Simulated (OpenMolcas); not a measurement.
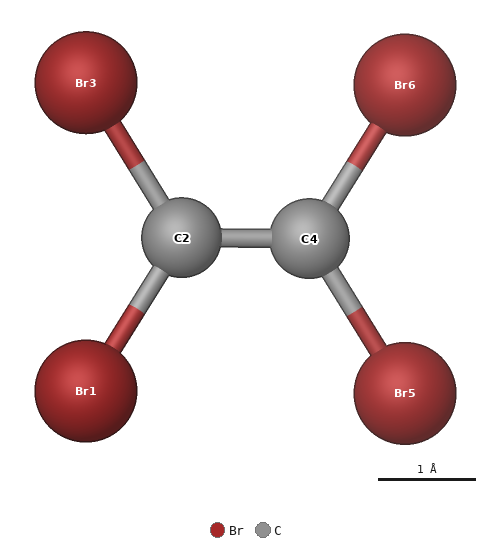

Fig. 1: The structure as given in the input (ball-and-stick view, seen at a tilt; atoms are numbered from 1 in the order of the input). Bond lengths as drawn: Br–C 1.88 Å and C–C 1.34 Å.

**Single-point calculation, with input and output: C2Br4 (part 1 of 2)**

C2Br4 (ethene, tetrabromo-), multiplicity 3, computed with CASPT2/ANO-S-VDZP (OpenMolcas 26.06).

The geometry is that of the parent species in another charge or spin state. The geometry comes from this level: GFN2-xTB.

### Input
```
&GATEWAY
 COORD
 6
 angstrom
 Br      -1.085090      -1.851680      -0.844600
 C       -0.632670      -0.209910      -0.047330
 Br      -2.073270       0.807340       0.604830
 C        0.632850       0.209150       0.047840
 Br       2.074360      -0.806590      -0.604990
 Br       1.083830       1.851690       0.844250
 BASIS=ANO-S-VDZP
 GROUP=NoSym
 RICD

&SEWARD

&RASSCF
 FILEORB=$CurrDir/step2.RasOrb
 SPIN=3
 NACTEL=6 0 0
 INACTIVE=73
 RAS2=6
 ORBLISTING=Nothing
 ORBAPPEAR=Compact

&CASPT2
 IMAGINARY=0.2
```

Hardware: 1 thread of Arm Neoverse V2, 24 GiB of memory available, shared host.

Launch command:
```bash
export MOLCAS_MEM=1860
pymolcas step4.inp > step4.log
```

### What the program printed
```
--- Start Module: gateway ---

                                              &GATEWAY

                       available to each process: 1.9 GB of memory, 1 thread

++    Symmetry information:
      ---------------------

                    Character Table for C1

                             E
                    a        1  x, y, xy, Rz, z, xz, Ry, yz, Rx, I
--

++    Basis set information:
      ----------------------

      Basis set label: BR.ANO-S...5S4P2D.

      Electronic valence basis set:
      ------------------
      Associated Effective Charge  35.000000 au
      Associated Actual Charge     35.000000 au
      Nuclear Model: Point charge

      Shell  nPrim  nBasis  Cartesian Spherical Contaminant
         s      17       5        X
         p      15       4        X
         d       9       2                 X

      Basis set label: C.ANO-S...3S2P1D.

      Electronic valence basis set:
      ------------------
      Associated Effective Charge   6.000000 au
      Associated Actual Charge      6.000000 au
      Nuclear Model: Point charge

      Shell  nPrim  nBasis  Cartesian Spherical Contaminant
         s      10       3        X
         p       6       2        X
         d       3       1                 X

      Basis set label: BR.ANO-S...5S4P2D.

      Electronic valence basis set:
      ------------------
      Associated Effective Charge  35.000000 au
      Associated Actual Charge     35.000000 au
      Nuclear Model: Point charge

      Shell  nPrim  nBasis  Cartesian Spherical Contaminant
         s      17       5        X
         p      15       4        X
         d       9       2                 X

      Basis set label: C.ANO-S...3S2P1D.

      Electronic valence basis set:
      ------------------
      Associated Effective Charge   6.000000 au
      Associated Actual Charge      6.000000 au
      Nuclear Model: Point charge

      Shell  nPrim  nBasis  Cartesian Spherical Contaminant
         s      10       3        X
         p       6       2        X
         d       3       1                 X

      Basis set label: BR.ANO-S...5S4P2D.

      Electronic valence basis set:
      ------------------
      Associated Effective Charge  35.000000 au
      Associated Actual Charge     35.000000 au
      Nuclear Model: Point charge

      Shell  nPrim  nBasis  Cartesian Spherical Contaminant
         s      17       5        X
         p      15       4        X
         d       9       2                 X
--

++    Molecular structure info:
      -------------------------

                    ************************************************
                    **** Cartesian Coordinates / bohr, angstrom ****
                    ************************************************

     Center  Label                x              y              z                     x              y              z
        1      BR1             -2.050523      -3.499168      -1.596063             -1.085090      -1.851680      -0.844600
        2      C2              -1.195573      -0.396672      -0.089441             -0.632670      -0.209910      -0.047330
        3      BR3             -3.917912       1.525651       1.142963             -2.073270       0.807340       0.604830
        4      C4               1.195913       0.395236       0.090404              0.632850       0.209150       0.047840
        5      BR5              3.919972      -1.524234      -1.143265              2.074360      -0.806590      -0.604990
        6      BR6              2.048142       3.499187       1.595401              1.083830       1.851690       0.844250

                    ***************************************
                    *    InterNuclear Distances / bohr    *
                    ***************************************

               1 BR1           2 C2            3 BR3           4 C4            5 BR5           6 BR6
    1 BR1      0.000000
    2 C2       3.553355        0.000000
    3 BR3      6.019819        3.553207        0.000000
    4 C4       5.343211        2.525603        5.341997        0.000000
    5 BR5      6.304935        5.343290        8.715565        3.553422        0.000000
    6 BR6      8.715588        5.342106        6.300266        3.553283        6.019867        0.000000

                    *******************************************
                    *    InterNuclear Distances / angstrom    *
                    *******************************************

               1 BR1           2 C2            3 BR3           4 C4            5 BR5           6 BR6
    1 BR1      0.000000
    2 C2       1.880354        0.000000
    3 BR3      3.185551        1.880276        0.000000
    4 C4       2.827505        1.336491        2.826863        0.000000
    5 BR5      3.336428        2.827547        4.612079        1.880390        0.000000
    6 BR6      4.612090        2.826921        3.333957        1.880316        3.185577        0.000000
--

            Nuclear Potential Energy           1484.69996157 au

--- Stop Module: gateway /rc=_RC_ALL_IS_WELL_ ---
--- Module gateway spent 1 second ---

--- Start Module: seward ---

                                              &SEWARD

                       available to each process: 1.9 GB of memory, 1 thread

               SEWARD will generate:
                  Multipole Moment integrals up to order  2
                  Kinetic Energy integrals
                  Nuclear Attraction integrals (point charge)
                  One-Electron Hamiltonian integrals
                  Velocity integrals
                  Orbital angular momentum around ( -0.0001   0.0003  -0.0002 )
                  Velocity quadrupole around ( -0.0001   0.0003  -0.0002 )
                  RI decomposed two-electron repulsion integrals stored Cholesky style
                   - acCD auxiliary basis
                   - CD Threshold:   1.00E-04

                   Integrals are discarded if absolute value <: 1.00E-14
                   Integral cutoff threshold is set to       <: 1.00E-16

            Nuclear Potential Energy           1484.69996157 au

      Basis set specifications :
      Symmetry species         a
      Basis functions          136

--- Stop Module: seward /rc=_RC_ALL_IS_WELL_ ---
--- Module seward spent 4 seconds ---

--- Start Module: rasscf ---

                                              &RASSCF

                       available to each process: 1.9 GB of memory, 1 thread

      Header of the ONEINT file:
      --------------------------

      OrdInt status: non-squared

      Cartesian coordinates in angstrom:
      -----------------------------------------------------
      No.  Label        X            Y            Z
      -----------------------------------------------------
       1   BR1       -1.08509000  -1.85168000  -0.84460000
       2   C2        -0.63267000  -0.20991000  -0.04733000
       3   BR3       -2.07327000   0.80734000   0.60483000
       4   C4         0.63285000   0.20915000   0.04784000
       5   BR5        2.07436000  -0.80659000  -0.60499000
       6   BR6        1.08383000   1.85169000   0.84425000
      -----------------------------------------------------
      Nuclear repulsion energy = 1484.69996157

++    Wave function specifications:
      -----------------------------

      Number of closed shell electrons         146
      Number of electrons in active shells       6
      Max number of holes in RAS1 space          0
      Max nr of electrons in RAS3 space          0
      Number of inactive orbitals               73
      Number of active orbitals                  6
      Number of secondary orbitals              57
      Spin quantum number                      1.0
      State symmetry                             1
--

++    Orbital specifications:
      -----------------------

      Symmetry species                           1
                                                 a
      Frozen orbitals                            0
      Inactive orbitals                         73
      Active orbitals                            6
      RAS1 orbitals                              0
      RAS2 orbitals                              6
      RAS3 orbitals                              0
      Secondary orbitals                        57
      Deleted orbitals                           0
      Number of basis functions                136
--

++    CI expansion specifications:
      ----------------------------

      Number of CSFs                           189
      Number of determinants                   225
      Number of root(s) required                 1
      Root chosen for geometry opt.              1
      CI root used                               1

      highest root included in the CI            1
      max. size of the explicit Hamiltonian    189
--

++    Optimization specifications:
      ----------------------------

      RASSCF algorithm: LK RI/DF
      Maximum number of macro iterations       200
      Maximum number of SX iterations          100
      Threshold for RASSCF energy            1.000E-08
      Threshold for max MO rotation          1.000E-01
      Threshold for max BLB element          1.000E-04
      Level shift parameter                  5.000E-01
      Make Quasi-Newton update
--

      The MO-coefficients are taken from the file:
      step2.RasOrb
      Title: RASSCF average (pseudo-natural) orbitals

      Total molecular charge    0.00

      ************************************************************************************************************************
      *                                            Wave function control section                                             *
      ************************************************************************************************************************

                                         RASSCF iterations: Energy and convergence statistics
                                         ----------------------------------------------------

          iter iter root      energy       change     param      element    value   shift minimum  type update hh:mm:ss
 Nr of preliminary CI iterations:   1
      Total energies have been shifted. Add               -10000.00 au
        1   1    9    1  -365.33374199    0.00E+00   1.07E-01*  77 100 1  1.05E-01*  0.44   0.00    SX    NO    0:00:01
        2   1    7    1  -365.37575357   -4.20E-02* -5.20E-02   77 100 1  4.17E-02*  0.39   0.00    SX    NO    0:00:00
        3   1    7    1  -365.38536237   -9.61E-03* -2.88E-02   77 100 1  1.87E-02*  0.38   0.00    SX    NO    0:00:00
        4   1    7    1  -365.38789895   -2.54E-03* -1.68E-02   68  76 1  1.01E-02*  0.38   0.00    SX    NO    0:00:00
        5   1    6    1  -365.38870474   -8.06E-04* -2.28E-02   68  76 1  6.16E-03*  0.37   2.46    LS   YES    0:00:00
        6   1    6    1  -365.38914164   -4.37E-04*  3.52E-03   68  77 1 -1.90E-03*  0.37   1.09    QN   YES    0:00:00
        7   1    6    1  -365.38917810   -3.65E-05*  2.79E-03   68  77 1 -9.33E-04*  0.37   1.80    LS   YES    0:00:00
        8   1    6    1  -365.38918592   -7.82E-06*  1.04E-03   77 100 1 -7.41E-04*  0.37   0.92    QN   YES    0:00:00
        9   1    6    1  -365.38919016   -4.24E-06*  5.74E-04   65  81 1  2.59E-04*  0.37   1.17    QN   YES    0:00:00
       10   1    5    1  -365.38919077   -6.06E-07* -3.54E-04   65  81 1  8.64E-05   0.37   1.33    QN   YES    0:00:00
       11   1    5    1  -365.38919091   -1.41E-07*  1.40E-04   68 100 1 -3.85E-05   0.37   1.26    QN   YES    0:00:00
       12   1    5    1  -365.38919093   -2.65E-08*  4.87E-05   68 100 1 -2.00E-05   0.37   1.17    QN   YES    0:00:00
       13   1    4    1  -365.38919094   -5.16E-09  -3.31E-05   76  84 1  8.60E-06   0.37   1.40    QN   YES    0:00:00
      Convergence after 13 iterations
       14   1    4    1  -365.38919094   -1.87E-09  -3.31E-05   77  80 1  6.25E-06   0.37   1.40    QN   YES    0:00:00

      ************************************************************************************************************************
                                                      Wave function printout:
                       occupation of active orbitals, and spin coupling of open shells (u,d: Spin up or down)
      ************************************************************************************************************************

      Note: transformation to natural orbitals
      has been made, which may change the order of the CSFs.

      printout of CI-coefficients larger than  0.05 for root  1
      energy=  -10365.389191
      conf/sym  111111     Coeff  Weight
             1  22uu00  -0.97885 0.95814
             9  u2200u   0.05306 0.00282
            17  u2du0u   0.05234 0.00274
            74  20uu20   0.07648 0.00585
            80  20uu02   0.05027 0.00253
            86  uduudu   0.06129 0.00376
            88  uduuud   0.08705 0.00758
            98  02uu02   0.08301 0.00689

      Natural orbitals and occupation numbers for root  1
      sym 1:   1.961390   1.966328   1.002845   0.997155   0.030345   0.041937

      ************************************************************************************************************************
      *                                                    Final results                                                     *
      ************************************************************************************************************************

++    Final optimization conditions:
      ------------------------------
```

The OpenMolcas run behind this (6 atoms in its input) needed 28 s of wall time on one thread of Arm Neoverse V2. The machine was shared with other jobs.
